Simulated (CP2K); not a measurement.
# Core excitations of thioformaldehyde at the C K edge

Thioformaldehyde (CH₂S) as a free molecule: its C 1s excitations, computed by linear-response time-dependent DFT in CP2K (PBE with 45 % exact exchange, aug-cc-pVTZ basis) at a relaxed geometry; the core level is corrected by the GW2X method. Each line is drawn as a Gaussian of 0.4 eV full width. The dashed line marks the ionisation threshold.

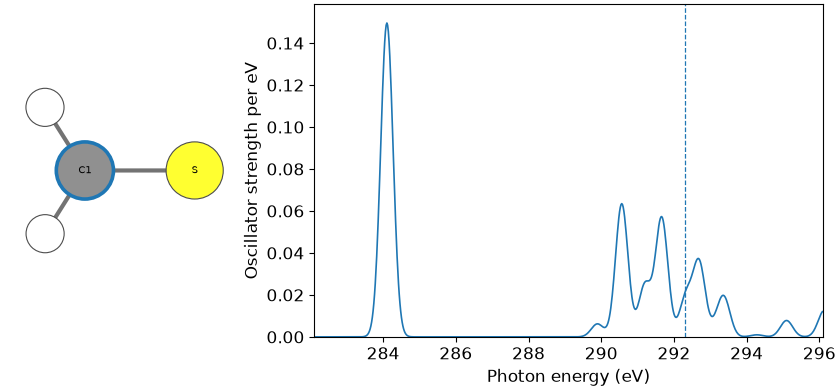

The first maximum lies at 284.1 eV, 8.2 eV below the threshold at 292.3 eV. Against measured spectra such C 1s lines come out up to 2.5 eV too high, by how much varies from molecule to molecule. Vibrations aren't included. Past the threshold the finite basis replaces the continuum by separate lines, which shouldn't be read one by one.

The run (CP2K, core-level spectrum, PBEh(45%), all-electron, CH2S, 4 atoms, basis aug-cc-pVTZ) took 18 s on 2 threads of Arm Neoverse V1, shared host.
